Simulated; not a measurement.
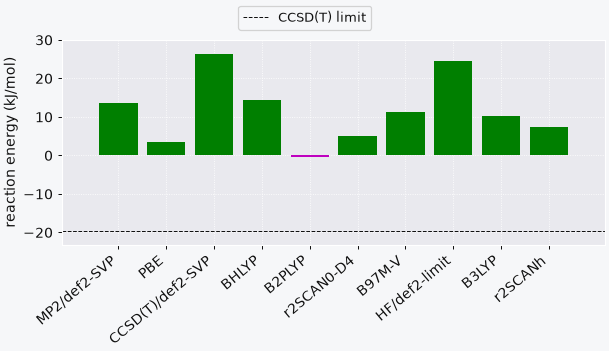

Electronic reaction energy of CHCl₂F (FC(Cl)Cl) + HI (I) → CHCl₂I (ClC(Cl)I) + HF (F) (SMILES in brackets) at several levels (functionals in def2-TZVPP unless a basis is named), isolated molecules at PBE0-D4 triple-zeta geometries, minima by their frequencies, no zero-point or thermal terms. The line is frozen-core CCSD(T) at the basis limit (MP2 extrapolated from triple and quadruple zeta, plus CCSD(T) less MP2 in a smaller set). B2PLYP holds a correlation term that converges slowly with the basis, so part of the distance to the limit is basis error. No dispersion term is added to PBE, BHLYP, B2PLYP, B3LYP and r2SCANh. The distance of MP2/def2-SVP and CCSD(T)/def2-SVP to the limit includes basis error. Core potentials past Kr. The limit lies 13.9 kJ/mol from CCSD(T)/def2-TZVPP, so the line itself is uncertain by a part of that.

Which level comes closest to the line (CCSD(T) limit), and which misses most?

Closest B2PLYP (−0.5 kJ/mol), against −19.6 kJ/mol; farthest CCSD(T)/def2-SVP (26.4 kJ/mol).

Give the values.

| level | kJ/mol | less CCSD(T) limit |
| --- | --- | --- |
| MP2/def2-SVP | 13.7 | 33.4 |
| PBE | 3.6 | 23.2 |
| CCSD(T)/def2-SVP | 26.4 | 46.1 |
| BHLYP | 14.4 | 34.0 |
| B2PLYP | −0.5 | 19.1 |
| r2SCAN0-D4 | 5.1 | 24.7 |
| B97M-V | 11.2 | 30.8 |
| HF/def2-limit | 24.6 | 44.2 |
| B3LYP | 10.3 | 29.9 |
| r2SCANh | 7.3 | 27.0 |
| CCSD(T) limit | −19.6 | 0.0 |

Note: outer-core shells are correlated without core-valence functions, which makes the correlated values less sure; spin-orbit coupling is left out, and with I it can shift these values.
